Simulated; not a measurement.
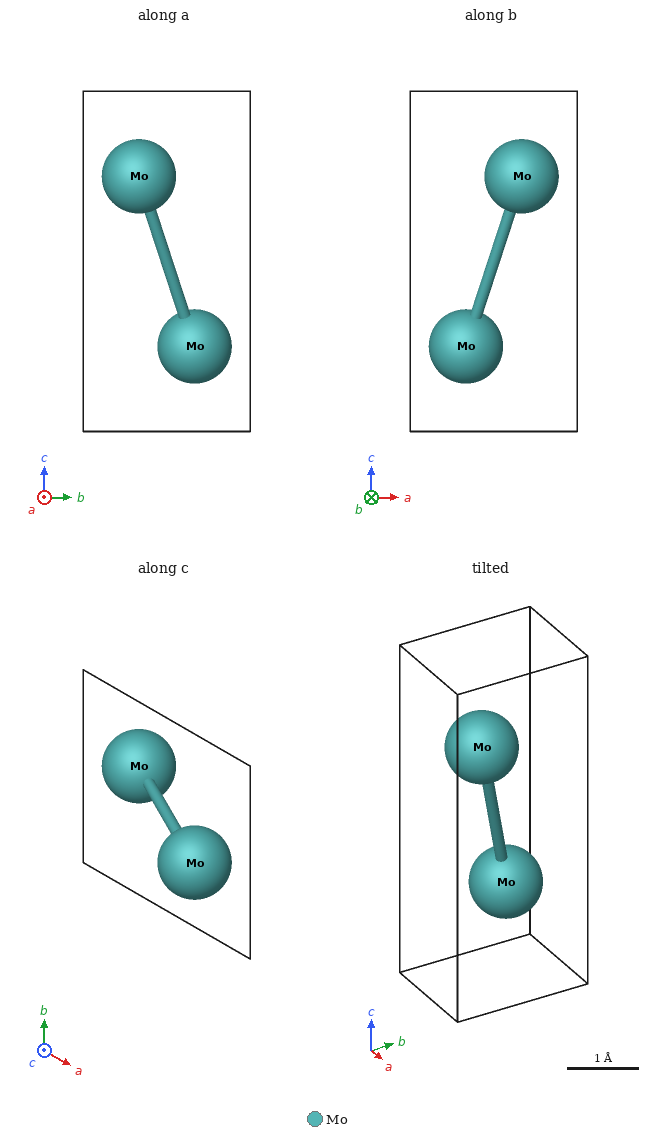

A ball-and-stick picture of a crystal structure, seen along the a axis, along the b axis, along the c axis and slightly off an axis. The edges of the conventional unit cell are marked.

Lattice parameters: a = 2.7342 Å, b = 2.7342 Å, c = 4.8229 Å, α = 90.000°, β = 90.000°, γ = 120.000°.

Give the structure in the form of a CIF with its space group and independent sites.

```cif
data_structure
_symmetry_space_group_name_H-M 'P 63/m m c'
_symmetry_Int_Tables_number 194
_cell_length_a 2.7342
_cell_length_b 2.7342
_cell_length_c 4.8229
_cell_angle_alpha 90.000
_cell_angle_beta 90.000
_cell_angle_gamma 120.000
_cell_volume 31.22
loop_
_atom_site_label
_atom_site_type_symbol
_atom_site_symmetry_multiplicity
_atom_site_Wyckoff_symbol
_atom_site_fract_x
_atom_site_fract_y
_atom_site_fract_z
_atom_site_occupancy
Mo1 Mo 2 c 0.3333 0.6667 0.2500 1
```

The structure was taken from a structure type filled with this element by a generator (whether the element takes this form wasn't checked). Earlier steps of the study may have refined or changed the cell and positions. It was run through an electronic-structure code as a DFT input.
